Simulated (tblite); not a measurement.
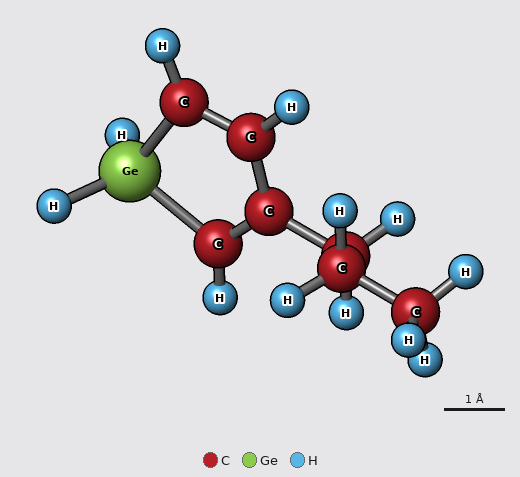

*The input geometry (ball-and-stick view, seen at a tilt). Sticks mark near contacts.*

**Geometry relaxation, with input and output: C7H12Ge (part 1 of 2)**

C7H12Ge, SMILES CCCC1=[CH][GeH2][CH]=C1, computed with GFN2-xTB geometry optimisation, gas phase (tblite 0.8.0).

It belongs to a series of runs on one base structure; here: constitutional isomer.

### Input
```
{"job": {"kind": "relax", "xc": "GFN2-xTB", "basis": "xTB"}, "charge": 0, "multiplicity": 1}
C      3.070800     0.280200     0.384700
C      1.605900    -0.038800     0.556600
C      0.890400     0.473500    -0.651400
C     -0.583600     0.114900    -0.403400
C     -1.195800    -0.682500    -1.239500
Ge    -3.006900    -0.907800    -0.580100
C     -2.534800     0.244500     0.898800
C     -1.278700     0.594000     0.733400
H      3.214500     1.354300     0.505800
H      3.343700     0.022100    -0.651500
H      3.703500    -0.339400     1.055100
H      1.235800     0.470300     1.456600
H      1.446600    -1.124600     0.730100
H      1.244600    -0.039200    -1.543900
H      1.017400     1.565800    -0.700700
H     -0.862000    -1.143000    -2.125100
H     -3.273400    -2.343400    -0.145400
H     -4.049100    -0.293300    -1.493500
H     -3.192700     0.534900     1.716700
H     -0.801300     1.268000     1.493800
```

The first line tells a small driver script what to run in tblite; the rest is the geometry in Å.

Hardware: 1 CPU thread, shared host.

Launched with:
```bash
OMP_NUM_THREADS=1 python <driver script> task.json out
```

### The program's output
```
step      E/eV     max force
  0    -624.35277    3.269
  1    -624.59043    1.467
  2    -624.64132    0.607
  3    -624.67865    0.509
  4    -624.72044    0.385
  5    -624.74157    0.357
  6    -624.76676    0.305
  7    -624.78190    0.309
  8    -624.79634    0.308
  9    -624.80785    0.257
 10    -624.81605    0.204
 11    -624.82135    0.160
 12    -624.82611    0.158
 13    -624.83163    0.175
 14    -624.83619    0.127
 15    -624.83880    0.098
 16    -624.84035    0.094
 17    -624.84182    0.093
 18    -624.84338    0.101
 19    -624.84484    0.085
 20    -624.84619    0.097
 21    -624.84752    0.095
 22    -624.84873    0.078
 23    -624.84964    0.066
 24    -624.85039    0.063
 25    -624.85122    0.082
 26    -624.85230    0.090
 27    -624.85348    0.079
 28    -624.85449    0.069
 29    -624.85534    0.064
 30    -624.85632    0.086
 31    -624.85757    0.100
 32    -624.85884    0.077
 33    -624.85980    0.065
 34    -624.86050    0.056
 35    -624.86111    0.077
 36    -624.86174    0.074
 37    -624.86229    0.079
 38    -624.86274    0.069
 39    -624.86315    0.047
 40    -624.86351    0.052
 41    -624.86379    0.043
 42    -624.86399    0.032
 43    -624.86414    0.027
 44    -624.86426    0.022
 45    -624.86435    0.019
 46    -624.86441    0.016
 47    -624.86447    0.018
 48    -624.86454    0.018
 49    -624.86460    0.019
 50    -624.86465    0.020
 51    -624.86470    0.016
 52    -624.86474    0.017
 53    -624.86480    0.021
 54    -624.86485    0.021
 55    -624.86491    0.019
 56    -624.86496    0.017
 57    -624.86502    0.019
 58    -624.86508    0.023
 59    -624.86518    0.025
 60    -624.86532    0.030
 61    -624.86552    0.032
 62    -624.86577    0.037
 63    -624.86602    0.040
 64    -624.86622    0.033
 65    -624.86636    0.028
 66    -624.86647    0.024
 67    -624.86658    0.025
 68    -624.86673    0.030
 69    -624.86688    0.029
 70    -624.86701    0.023
 71    -624.86711    0.023
 72    -624.86721    0.024
 73    -624.86733    0.030
 74    -624.86743    0.028
 75    -624.86750    0.016
 76    -624.86755    0.015
 77    -624.86759    0.016
 78    -624.86765    0.019
 79    -624.86770    0.018
 80    -624.86773    0.013
 81    -624.86776    0.012
 82    -624.86779    0.015
 83    -624.86785    0.021
 84    -624.86790    0.018
 85    -624.86793    0.010
```

### Trajectory as extended XYZ (Å, eV, eV/Å), 24 of the 86 frames kept, from step=0 to step=85
```
20
Properties=species:S:1:pos:R:3:forces:R:3 step=0 energy=-624.35277
C     3.0708    0.2802    0.3847    0.7900  -0.6650  -0.2160
C     1.6059   -0.0388    0.5566    0.5920  -0.4190   1.1380
C     0.8904    0.4735   -0.6514   -1.7610   0.0320   0.5400
C    -0.5836    0.1149   -0.4034    2.9150   0.9060  -1.1690
C    -1.1958   -0.6825   -1.2395   -2.1390  -1.0190  -0.3880
Ge   -3.0069   -0.9078   -0.5801   -0.3760  -0.4240  -0.1680
C    -2.5348    0.2445    0.8988   -1.7400  -0.4450   0.3470
C    -1.2787    0.5940    0.7334    0.6220   1.7620   2.1510
H     3.2145    1.3543    0.5058    0.3170  -0.2590   0.1930
H     3.3437    0.0221   -0.6515    0.1640   0.0840   0.3890
H     3.7035   -0.3394    1.0551   -0.2780   0.7660  -0.2760
H     1.2358    0.4703    1.4566    0.0560  -0.1440  -0.1040
H     1.4466   -1.1246    0.7301    0.0520   0.4980  -0.3600
H     1.2446   -0.0392   -1.5439   -0.0580   0.2870  -0.0940
H     1.0174    1.5658   -0.7007   -0.0130  -0.3360  -0.2610
H    -0.8620   -1.1430   -2.1251    0.7800  -0.0780  -0.5940
H    -3.2734   -2.3434   -0.1454   -0.2450   0.3080  -0.2000
H    -4.0491   -0.2933   -1.4935   -0.0070  -0.3330   0.1670
H    -3.1927    0.5349    1.7167    0.4790   0.0620  -0.1770
H    -0.8013    1.2680    1.4938   -0.1500  -0.5840  -0.9200
20
Properties=species:S:1:pos:R:3:forces:R:3 step=4 energy=-624.72044
C     3.0972    0.2663    0.3763    0.0270  -0.0330   0.0390
C     1.6346   -0.0410    0.5877   -0.2290   0.0150  -0.1130
C     0.8600    0.4649   -0.6228   -0.3440   0.0780  -0.0290
C    -0.5862    0.1314   -0.4432    0.2830   0.0140   0.1020
C    -1.2540   -0.7017   -1.2499    0.0100  -0.0230  -0.2460
Ge   -3.0417   -0.9274   -0.5776    0.0810   0.1400   0.0440
C    -2.5595    0.2338    0.9007   -0.2800   0.0080   0.1440
C    -1.2929    0.6187    0.7502    0.1160   0.2030  -0.0100
H     3.2504    1.3262    0.5217    0.2490   0.2030   0.0370
H     3.3698    0.0179   -0.6436    0.1890  -0.0890  -0.0510
H     3.7137   -0.2969    1.0583    0.2660  -0.0380   0.1900
H     1.2460    0.4621    1.4731    0.1870  -0.0780   0.1330
H     1.4515   -1.1096    0.7065    0.0950  -0.0680  -0.0270
H     1.2342   -0.0048   -1.5345   -0.0100  -0.0180   0.0020
H     1.0130    1.5433   -0.7187   -0.0920   0.0400   0.0330
H    -0.8155   -1.1329   -2.1397    0.0350   0.1200   0.1400
H    -3.3044   -2.3263   -0.1632   -0.2980  -0.1960  -0.0270
H    -4.0580   -0.3271   -1.4814   -0.2720  -0.1480  -0.0500
H    -3.1762    0.5468    1.7281    0.0840   0.0110   0.0330
H    -0.7872    1.2670    1.4689   -0.0980  -0.1420  -0.3440
20
Properties=species:S:1:pos:R:3:forces:R:3 step=7 energy=-624.78190
C     3.1150    0.2633    0.3788    0.0960   0.0670   0.0750
C     1.6347   -0.0363    0.5871    0.1790  -0.0220  -0.0180
C     0.8337    0.4676   -0.6131    0.2230   0.0940  -0.0800
C    -0.6054    0.1301   -0.4506    0.0760  -0.0600   0.0430
C    -1.2707   -0.6984   -1.2694    0.0760   0.1560   0.1470
Ge   -3.0573   -0.9268   -0.5707    0.0050  -0.0630  -0.0870
C    -2.5762    0.2348    0.9093    0.1310   0.0800  -0.0650
C    -1.3111    0.6294    0.7300   -0.1730  -0.1110  -0.0210
H     3.3021    1.3244    0.5332    0.0050   0.0370  -0.1180
H     3.4095    0.0040   -0.6408    0.0350  -0.0170   0.2030
H     3.7492   -0.2754    1.0812   -0.0980  -0.0810  -0.0450
H     1.2759    0.4468    1.5009    0.1200  -0.0970  -0.0650
H     1.4658   -1.1110    0.6889    0.0690  -0.0060   0.0110
H     1.2239    0.0151   -1.5254   -0.0190  -0.1590  -0.0520
H     0.9958    1.5393   -0.7237   -0.1560   0.2300   0.1350
H    -0.7838   -1.1135   -2.1339   -0.0950  -0.0640  -0.0780
H    -3.3618   -2.3367   -0.1791   -0.1590  -0.0400  -0.0250
H    -4.0989   -0.3680   -1.4794   -0.2070  -0.0720  -0.0170
H    -3.1632    0.5581    1.7478   -0.0810   0.0100   0.0970
H    -0.7825    1.2640    1.4259   -0.0270   0.1160  -0.0410
20
Properties=species:S:1:pos:R:3:forces:R:3 step=11 energy=-624.82135
C     3.1405    0.2706    0.3910    0.0370  -0.0250  -0.0340
C     1.6621   -0.0345    0.5808   -0.0140   0.0250  -0.0160
C     0.8465    0.4813   -0.6117   -0.0850  -0.0450   0.0630
C    -0.5977    0.1261   -0.4452    0.0360   0.0490   0.0500
C    -1.2687   -0.6844   -1.2710   -0.0430  -0.1420  -0.0600
Ge   -3.0703   -0.9344   -0.5806   -0.0180   0.0370   0.0050
C    -2.5889    0.2415    0.9085    0.0420  -0.0320  -0.0480
C    -1.3244    0.6299    0.7207    0.0340   0.0160   0.0610
H     3.3342    1.3328    0.5208   -0.0140   0.0170  -0.0180
H     3.4444   -0.0095   -0.6125    0.0960  -0.0390  -0.0810
H     3.7572   -0.2786    1.0954   -0.0100  -0.0190   0.1040
H     1.3132    0.4231    1.5074   -0.0130   0.0330  -0.0010
H     1.4912   -1.1110    0.6765    0.1120   0.0210  -0.0710
H     1.2165    0.0079   -1.5268    0.0400   0.1430   0.0460
H     0.9605    1.5681   -0.7038    0.0190  -0.1070   0.0380
H    -0.7880   -1.1101   -2.1382   -0.1330  -0.0170   0.0000
H    -3.4236   -2.3467   -0.1943   -0.0080   0.0720  -0.0290
H    -4.1574   -0.4078   -1.4776   -0.0120  -0.0460   0.0560
H    -3.1639    0.5631    1.7646   -0.0020  -0.0400  -0.1410
H    -0.7885    1.2833    1.3930   -0.0630   0.0990   0.0750
20
Properties=species:S:1:pos:R:3:forces:R:3 step=15 energy=-624.83880
C     3.1610    0.2699    0.3897   -0.0340   0.0000  -0.0110
C     1.6794   -0.0309    0.5766   -0.0170  -0.0430  -0.0100
C     0.8439    0.4810   -0.6005    0.0130   0.0170  -0.0450
C    -0.5982    0.1206   -0.4405    0.0080  -0.0730   0.0100
C    -1.2732   -0.6931   -1.2663   -0.0120   0.0410   0.0370
Ge   -3.0793   -0.9327   -0.5857    0.0230   0.0090   0.0270
C    -2.5868    0.2383    0.8981    0.0180   0.0120   0.0220
C    -1.3225    0.6334    0.7258   -0.0510  -0.0050  -0.0530
H     3.3474    1.3357    0.5087    0.0490  -0.0350  -0.0090
H     3.4819   -0.0241   -0.6083    0.0320  -0.0210   0.0440
H     3.7538   -0.2795    1.1195   -0.0020   0.0960  -0.0210
H     1.3297    0.4176    1.5083    0.0180  -0.0080  -0.0050
H     1.5280   -1.1088    0.6558    0.0210  -0.0630   0.0050
H     1.2222    0.0333   -1.5211    0.0370   0.0350  -0.0550
H     0.9466    1.5659   -0.6831    0.0180   0.0480   0.0430
H    -0.8178   -1.1162   -2.1462   -0.0140  -0.0150   0.0110
H    -3.4548   -2.3358   -0.2071    0.0320  -0.0180   0.0300
H    -4.1898   -0.4352   -1.4645    0.0040   0.0520   0.0070
H    -3.1697    0.5578    1.7441   -0.0880   0.0240  -0.0080
H    -0.8072    1.3134    1.3936   -0.0550  -0.0540  -0.0190
20
Properties=species:S:1:pos:R:3:forces:R:3 step=18 energy=-624.84338
C     3.1620    0.2697    0.3878    0.0290   0.0090   0.0060
C     1.6808   -0.0354    0.5729    0.0610  -0.0130  -0.0120
C     0.8443    0.4826   -0.6026    0.0540  -0.0130   0.0350
C    -0.5951    0.1124   -0.4369   -0.0110   0.0750  -0.0300
C    -1.2757   -0.6930   -1.2634   -0.0100  -0.0440  -0.0490
Ge   -3.0793   -0.9307   -0.5832   -0.0790  -0.0460  -0.0030
C    -2.5877    0.2381    0.8986   -0.0990  -0.0170  -0.0090
C    -1.3259    0.6341    0.7217   -0.0030  -0.0270   0.0260
H     3.3561    1.3337    0.5038   -0.0110   0.0150  -0.0310
H     3.4958   -0.0315   -0.6031   -0.0010  -0.0270   0.0100
H     3.7534   -0.2681    1.1248    0.0180   0.0220   0.0250
H     1.3358    0.4147    1.5069   -0.0030  -0.0530  -0.0370
H     1.5405   -1.1166    0.6511   -0.0210   0.0100  -0.0040
H     1.2290    0.0460   -1.5272   -0.0100   0.0400  -0.0220
H     0.9458    1.5702   -0.6710   -0.0130  -0.0110   0.0320
H    -0.8291   -1.1201   -2.1455    0.0180  -0.0130   0.0090
H    -3.4569   -2.3353   -0.2057    0.0390  -0.0010   0.0220
H    -4.1962   -0.4339   -1.4596    0.0420   0.0400   0.0250
H    -3.1830    0.5596    1.7355   -0.0280   0.0430  -0.0020
H    -0.8198    1.3143    1.3921    0.0300   0.0090   0.0100
20
Properties=species:S:1:pos:R:3:forces:R:3 step=22 energy=-624.84873
C     3.1737    0.2703    0.3869    0.0150  -0.0100   0.0080
C     1.6938   -0.0440    0.5653   -0.0280   0.0030  -0.0060
C     0.8481    0.4833   -0.6000   -0.0740   0.0180  -0.0060
C    -0.5982    0.1121   -0.4393   -0.0190  -0.0430   0.0290
C    -1.2815   -0.6971   -1.2634    0.0170   0.0280   0.0320
Ge   -3.0900   -0.9358   -0.5809    0.0750   0.0110  -0.0170
C    -2.6028    0.2373    0.8955    0.0530   0.0400  -0.0190
C    -1.3367    0.6295    0.7213   -0.0090   0.0150  -0.0050
H     3.3657    1.3362    0.4883   -0.0510   0.0220  -0.0530
H     3.5176   -0.0490   -0.5944    0.0110  -0.0160   0.0010
H     3.7602   -0.2479    1.1411    0.0270  -0.0140   0.0230
H     1.3443    0.3979    1.4999   -0.0080  -0.0240   0.0240
H     1.5547   -1.1252    0.6411    0.0060  -0.0040  -0.0350
H     1.2341    0.0742   -1.5377   -0.0480   0.0040   0.0270
H     0.9416    1.5727   -0.6465   -0.0070   0.0040   0.0250
H    -0.8378   -1.1288   -2.1446    0.0260  -0.0070   0.0050
H    -3.4546   -2.3384   -0.1990    0.0040  -0.0400   0.0160
H    -4.2000   -0.4243   -1.4489   -0.0150   0.0230  -0.0230
H    -3.2060    0.5725    1.7231    0.0260   0.0150  -0.0170
H    -0.8316    1.3154    1.3892    0.0000  -0.0250  -0.0080
20
Properties=species:S:1:pos:R:3:forces:R:3 step=26 energy=-624.85230
C     3.1800    0.2690    0.3874   -0.0580   0.0010  -0.0240
C     1.6972   -0.0495    0.5602    0.0040  -0.0220   0.0200
C     0.8410    0.4871   -0.5956    0.0690  -0.0010   0.0380
C    -0.6007    0.1074   -0.4336    0.0390   0.0290  -0.0010
C    -1.2802   -0.6986   -1.2619    0.0140  -0.0450  -0.0200
Ge   -3.0862   -0.9393   -0.5836   -0.0640  -0.0050   0.0100
C    -2.6073    0.2438    0.8891   -0.0370  -0.0210  -0.0040
C    -1.3408    0.6302    0.7205    0.0320   0.0080   0.0030
H     3.3566    1.3408    0.4651   -0.0110  -0.0360  -0.0100
H     3.5313   -0.0637   -0.5875   -0.0020  -0.0170   0.0140
H     3.7682   -0.2362    1.1532   -0.0490   0.0660  -0.0360
H     1.3463    0.3802    1.5003    0.0050  -0.0190   0.0190
H     1.5625   -1.1314    0.6257    0.0010  -0.0240  -0.0350
H     1.2231    0.0909   -1.5391   -0.0200  -0.0040  -0.0040
H     0.9353    1.5766   -0.6255   -0.0360   0.0190   0.0040
H    -0.8349   -1.1349   -2.1405    0.0320   0.0120   0.0170
H    -3.4485   -2.3467   -0.1911    0.0080   0.0560  -0.0230
H    -4.2004   -0.4125   -1.4467    0.0360  -0.0420   0.0080
H    -3.2130    0.5856    1.7117    0.0120   0.0110  -0.0050
H    -0.8347    1.3120    1.3888    0.0260   0.0310   0.0270
20
Properties=species:S:1:pos:R:3:forces:R:3 step=30 energy=-624.85632
C     3.1786    0.2672    0.3815    0.0220   0.0130  -0.0070
C     1.7016   -0.0629    0.5569   -0.0120  -0.0110  -0.0330
C     0.8402    0.4929   -0.5839   -0.0520   0.0010  -0.0380
C    -0.5993    0.1034   -0.4269   -0.0270   0.0050   0.0000
C    -1.2753   -0.7066   -1.2564    0.0160   0.0230   0.0450
Ge   -3.0886   -0.9413   -0.5846    0.0770   0.0390   0.0030
C    -2.6137    0.2506    0.8799    0.0410   0.0250   0.0320
C    -1.3434    0.6327    0.7208   -0.0110  -0.0110   0.0230
H     3.3432    1.3406    0.4305   -0.0130   0.0450  -0.0150
H     3.5509   -0.0898   -0.5760   -0.0510  -0.0190  -0.0320
H     3.7678   -0.2032    1.1650   -0.0090   0.0040   0.0390
H     1.3523    0.3493    1.5066    0.0120  -0.0560  -0.0110
H     1.5756   -1.1471    0.5949   -0.0200  -0.0140   0.0090
H     1.2073    0.1157   -1.5405    0.0670   0.0090   0.0050
H     0.9187    1.5848   -0.5945    0.0130  -0.0180   0.0080
H    -0.8232   -1.1412   -2.1323    0.0170  -0.0010   0.0160
H    -3.4426   -2.3446   -0.1871   -0.0220   0.0100  -0.0080
H    -4.1972   -0.4100   -1.4434   -0.0120  -0.0380  -0.0420
H    -3.2213    0.6056    1.6945   -0.0190  -0.0010   0.0210
H    -0.8366    1.3143    1.3920   -0.0180  -0.0030  -0.0180
20
Properties=species:S:1:pos:R:3:forces:R:3 step=33 energy=-624.85980
C     3.1752    0.2686    0.3739   -0.0040  -0.0090   0.0190
C     1.7013   -0.0768    0.5500    0.0070   0.0090  -0.0050
C     0.8366    0.4968   -0.5792    0.0000   0.0000   0.0020
C    -0.5990    0.1063   -0.4211   -0.0020  -0.0560   0.0280
C    -1.2660   -0.7128   -1.2469   -0.0320   0.0290  -0.0110
Ge   -3.0812   -0.9354   -0.5840    0.0080  -0.0200  -0.0160
C    -2.6151    0.2588    0.8796    0.0130   0.0170   0.0210
C    -1.3426    0.6334    0.7269   -0.0110   0.0430  -0.0200
H     3.3262    1.3466    0.4007   -0.0240  -0.0230  -0.0460
H     3.5513   -0.1129   -0.5737   -0.0180   0.0290   0.0130
H     3.7608   -0.1735    1.1767    0.0190  -0.0100   0.0010
H     1.3573    0.3137    1.5104   -0.0220  -0.0240  -0.0160
H     1.5786   -1.1630    0.5717    0.0070   0.0220  -0.0130
H     1.2064    0.1332   -1.5404    0.0390   0.0290   0.0060
H     0.9069    1.5886   -0.5711    0.0650   0.0020  -0.0030
H    -0.8066   -1.1448   -2.1206   -0.0040  -0.0070   0.0200
H    -3.4392   -2.3364   -0.1868   -0.0250  -0.0150   0.0140
H    -4.1907   -0.4182   -1.4500   -0.0030  -0.0160  -0.0470
H    -3.2283    0.6210    1.6863   -0.0180  -0.0110   0.0390
H    -0.8370    1.3175    1.3946    0.0030   0.0120   0.0150
20
Properties=species:S:1:pos:R:3:forces:R:3 step=37 energy=-624.86229
C     3.1731    0.2677    0.3720    0.0000   0.0020  -0.0060
C     1.7026   -0.0856    0.5456   -0.0070  -0.0170   0.0210
C     0.8364    0.4996   -0.5748    0.0210   0.0080   0.0080
C    -0.5980    0.1027   -0.4136    0.0050   0.0740  -0.0260
C    -1.2649   -0.7125   -1.2429    0.0170   0.0000   0.0150
Ge   -3.0794   -0.9347   -0.5845   -0.0340   0.0110   0.0290
C    -2.6172    0.2663    0.8819   -0.0210  -0.0040  -0.0200
C    -1.3446    0.6410    0.7286   -0.0010  -0.0160   0.0090
H     3.3112    1.3470    0.3719   -0.0010   0.0060   0.0070
H     3.5506   -0.1240   -0.5698    0.0200  -0.0090  -0.0010
H     3.7606   -0.1548    1.1845    0.0140   0.0070  -0.0260
H     1.3554    0.2861    1.5110   -0.0260   0.0140   0.0160
H     1.5835   -1.1711    0.5522    0.0100  -0.0280  -0.0150
H     1.2127    0.1519   -1.5395   -0.0110  -0.0030   0.0020
H     0.9115    1.5910   -0.5548    0.0170   0.0010   0.0110
H    -0.7974   -1.1493   -2.1095   -0.0190  -0.0080   0.0020
H    -3.4427   -2.3343   -0.1834   -0.0130  -0.0090   0.0140
H    -4.1861   -0.4276   -1.4635    0.0160  -0.0120  -0.0230
H    -3.2355    0.6285    1.6868    0.0220  -0.0200  -0.0070
H    -0.8372    1.3228    1.3986   -0.0100   0.0040  -0.0110
20
Properties=species:S:1:pos:R:3:forces:R:3 step=41 energy=-624.86379
C     3.1716    0.2673    0.3693    0.0020   0.0010  -0.0030
C     1.7029   -0.0951    0.5455    0.0020   0.0030  -0.0180
C     0.8392    0.5036   -0.5700   -0.0210   0.0090  -0.0050
C    -0.5977    0.1120   -0.4134   -0.0140  -0.0150  -0.0030
C    -1.2626   -0.7119   -1.2361   -0.0130  -0.0050   0.0070
Ge   -3.0826   -0.9337   -0.5809    0.0320  -0.0160  -0.0240
C    -2.6208    0.2717    0.8797    0.0150   0.0040   0.0000
C    -1.3470    0.6447    0.7298   -0.0060   0.0200  -0.0200
H     3.3007    1.3476    0.3528    0.0000   0.0040   0.0210
H     3.5549   -0.1340   -0.5664   -0.0020  -0.0050  -0.0030
H     3.7642   -0.1391    1.1853    0.0120   0.0020   0.0020
H     1.3498    0.2676    1.5136    0.0150  -0.0210  -0.0130
H     1.5897   -1.1820    0.5355   -0.0030   0.0060   0.0130
H     1.2148    0.1652   -1.5383   -0.0170  -0.0130   0.0050
H     0.9197    1.5941   -0.5395    0.0140   0.0130   0.0170
H    -0.7957   -1.1541   -2.1005   -0.0160   0.0030   0.0030
H    -3.4485   -2.3338   -0.1775   -0.0030   0.0170   0.0130
H    -4.1798   -0.4369   -1.4781    0.0150  -0.0030  -0.0060
H    -3.2373    0.6298    1.6867    0.0030  -0.0050   0.0110
H    -0.8406    1.3276    1.3994   -0.0160   0.0020   0.0030
```

Time and hardware: the GFN2-xTB geometry optimisation behind this (20 atoms in its input) needed 2.5 s on one thread of Intel Xeon at 2.5 GHz, with a peak memory of 0.18 GiB. The machine was shared with other jobs.
